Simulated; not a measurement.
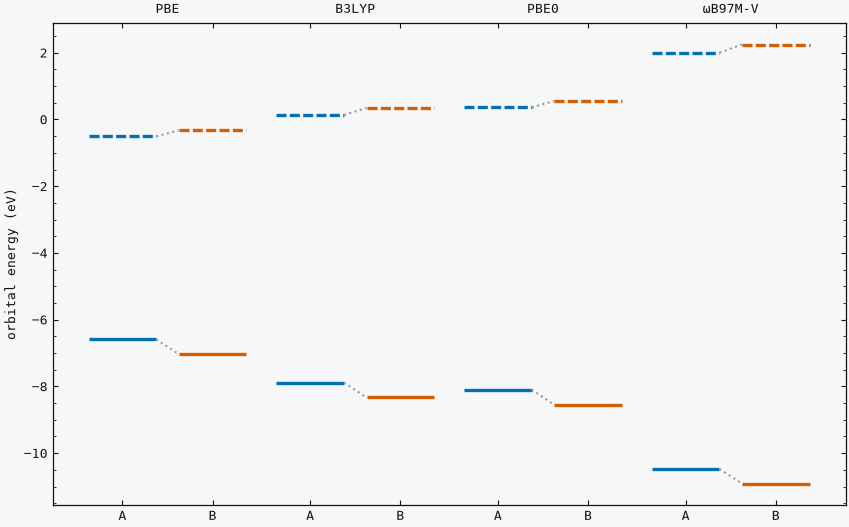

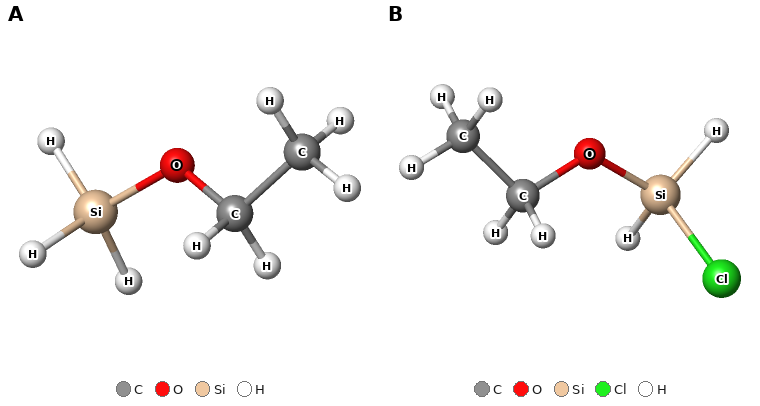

One change: A, C₂H₈OSi (SMILES CCO[SiH3]), becomes B, C₂H₇ClOSi (SMILES CCO[SiH2]Cl). H on Si is replaced by Cl. HOMO (solid) and LUMO (dashed) computed in def2-TZVPP at PBE0-D4/def2-TZVP geometries, both minima by their frequencies, gas phase. Empty levels above zero depend strongly on the basis.

**What does the change do to HOMO and LUMO?**

PBE: the HOMO falls by 0.44 eV, the LUMO rises by 0.19 eV, and the separation goes from 6.08 to 6.71 eV. B3LYP: the HOMO falls by 0.45 eV, the LUMO rises by 0.21 eV, and the separation goes from 8.02 to 8.68 eV. PBE0: the HOMO falls by 0.46 eV, the LUMO rises by 0.20 eV, and the separation goes from 8.46 to 9.11 eV. ωB97M-V: the HOMO falls by 0.44 eV, the LUMO rises by 0.25 eV, and the separation goes from 12.47 to 13.16 eV.

**Do the functionals agree on the effect?**

They agree on the direction for both levels; the HOMO shift lies between −0.46 and −0.44 eV and the LUMO shift between 0.19 and 0.25 eV, while the separations themselves differ by up to 6.4 eV between functionals.

Note: one conformer of each flexible molecule.
